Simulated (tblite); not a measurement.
**Run report: C$_{4}$H$_{9}$FSi, single-point calculation**

- system: C$_{4}$H$_{9}$FSi, SMILES FC1CCC[SiH2]1
- method: GFN2-xTB, R-SCC, ddCOSMO solvent (tblite 0.8.0)

The geometry comes from this level: GFN2-xTB.

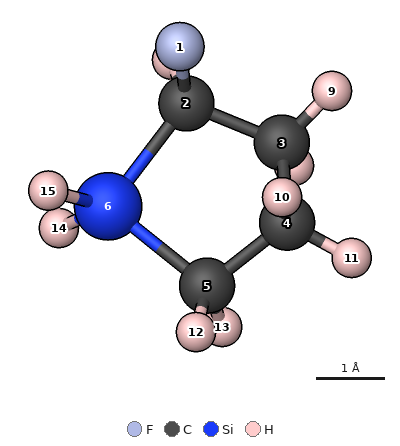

Fig. 1: The structure (ball-and-stick view, seen at a tilt; atoms are numbered from 1 in the order of the input).

Key numbers

```csv
quantity,value
outcome,converged
total energy,−19.611697 hartree
basis functions,38
largest force,0.079 eV/Å
HOMO,−10.62 eV
LUMO,−5.36 eV
dipole moment,2.55 D
hardware,"1 thread of Intel Xeon (Sapphire Rapids), 16 GiB of memory available, shared host"
peak memory,0.07 GiB
```

Settings noted for this run: epsilon.

Input (script.py)
```python
"""GFN2-xTB single point"""
import json
import numpy as np
from tblite.interface import Calculator
from tblite.interface import symbols_to_numbers

geometry = """
F     -1.342800     1.875630    -0.118710
C     -0.430610     1.154070     0.650610
C     -0.951360    -0.266260     0.843560
C     -0.610460    -1.072980    -0.407210
C      0.879870    -0.879850    -0.708210
Si     1.213980     0.958970    -0.334560
H     -0.376200     1.694520     1.599820
H     -0.450270    -0.698690     1.711890
H     -2.026550    -0.259000     1.031460
H     -1.203150    -0.692380    -1.241230
H     -0.857900    -2.127530    -0.271580
H      1.110040    -1.179600    -1.728840
H      1.470940    -1.520180    -0.051270
H      2.376060     1.180960     0.528350
H      1.198400     1.832330    -1.504080
"""
lines = [l.split() for l in geometry.strip().splitlines()]
symbols = [l[0] for l in lines]
numbers = np.array(symbols_to_numbers(symbols))
positions = np.array([l[1:4] for l in lines], float) / 0.52917721

calc = Calculator("GFN2-xTB", numbers, positions, charge=0, uhf=0)
calc.add("ddX-solvation", 1.5, "cosmo")
sp = calc.singlepoint()

print(f"Energy: {sp.get('energy') * 627.5095:.8f} kcal/mol")
eps = np.atleast_2d(sp.get("orbital-energies")) * 27.211386
occ = np.atleast_2d(sp.get("orbital-occupations"))
filled = occ.sum(axis=0) if eps.shape[0] == 1 else occ[0]
homo = np.nonzero(filled > 0.5)[0].max()
print(f"HOMO {eps[0, homo]:.4f} eV")
if homo + 1 < eps.shape[1]:
    print(f"LUMO {eps[0, homo + 1]:.4f} eV, gap {eps[0, homo + 1] - eps[0, homo]:.4f} eV")
mu = sp.get("dipole") * 2.541746
print(f"|mu|: {np.linalg.norm(mu):.4f} D, components " + " ".join(f"{c:.4f}" for c in mu))
q = sp.get("charges")
print("Charges:", " ".join(f"{s}{i + 1}={c:+.4f}" for i, (s, c) in enumerate(zip(symbols, q))))
out = {k: np.asarray(sp.get(k)).tolist() for k in ("energy", "gradient", "charges", "dipole", "orbital-energies", "orbital-occupations")}
out.update(symbols=symbols, positions=(positions * 0.529177210903).tolist())
json.dump(out, open("results.json", "w"))
```

Command:
```bash
python script.py
```

Output
```
------------------------------------------------------------
  cycle        total energy    energy error   density error
------------------------------------------------------------
      1     -19.45693150869  -1.9660822E+01   2.1743297E-01
      2     -19.59714503863  -1.4021353E-01   8.8539630E-02
      3     -19.60707051870  -9.9254801E-03   6.6613840E-02
      4     -19.61124933906  -4.1788204E-03   1.5506288E-02
      5     -19.61142872480  -1.7938575E-04   1.2936148E-02
      6     -19.61169094263  -2.6221783E-04   2.7782525E-03
      7     -19.61169484502  -3.9023894E-06   1.5695457E-03
      8     -19.61169644834  -1.6033212E-06   4.9762662E-04
      9     -19.61169652973  -8.1389445E-08   2.4731122E-04
     10     -19.61169653087  -1.1342181E-09   1.0636867E-04
     11     -19.61169655644  -2.5571982E-08   5.7905707E-05
     12     -19.61169656197  -5.5366414E-09   9.6179722E-06
------------------------------------------------------------

 total:                                   0.306 sec
Energy: -12306.52590376 kcal/mol
HOMO -10.6213 eV
LUMO -5.3616 eV, gap 5.2597 eV
|mu|: 2.5538 D, components 1.8932 -1.5908 0.6377
Charges: F1=-0.2928 C2=+0.0313 C3=-0.0655 C4=-0.0580 C5=-0.1596 Si6=+0.4715 H7=+0.0160 H8=+0.0271 H9=+0.0389 H10=+0.0328 H11=+0.0270 H12=+0.0304 H13=+0.0318 H14=-0.0748 H15=-0.0561
```

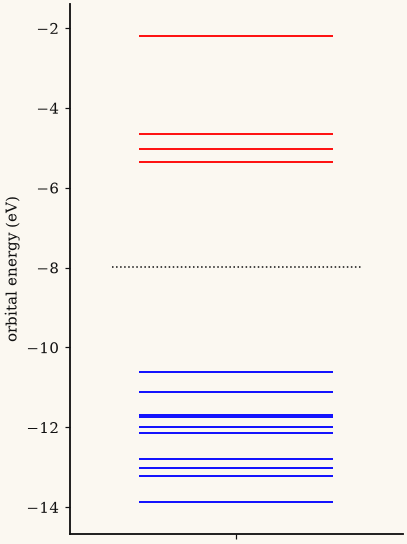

Fig. 2: Orbital energies near the frontier; the dotted line parts filled from empty levels, and levels within 0.02 eV of each other stand side by side. Highest filled −10.62 eV, lowest empty −5.36 eV, 5.26 eV apart.

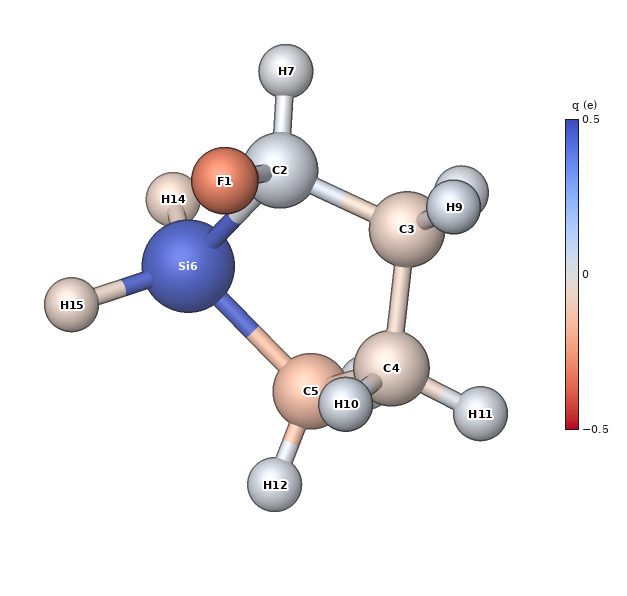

Fig. 3: Mulliken charges, as the colour of each atom (ball-and-stick view, seen at a tilt; atoms are numbered from 1 in the order of the input). By element: F −0.29, C −0.16 to +0.03, Si +0.47 and H −0.07 to +0.04 e.

The tblite run behind this (15 atoms in its input) took 0.42 s of wall time on one thread of Intel Xeon Platinum 8488C (Sapphire Rapids). The machine was shared with other jobs, which can slow a run.
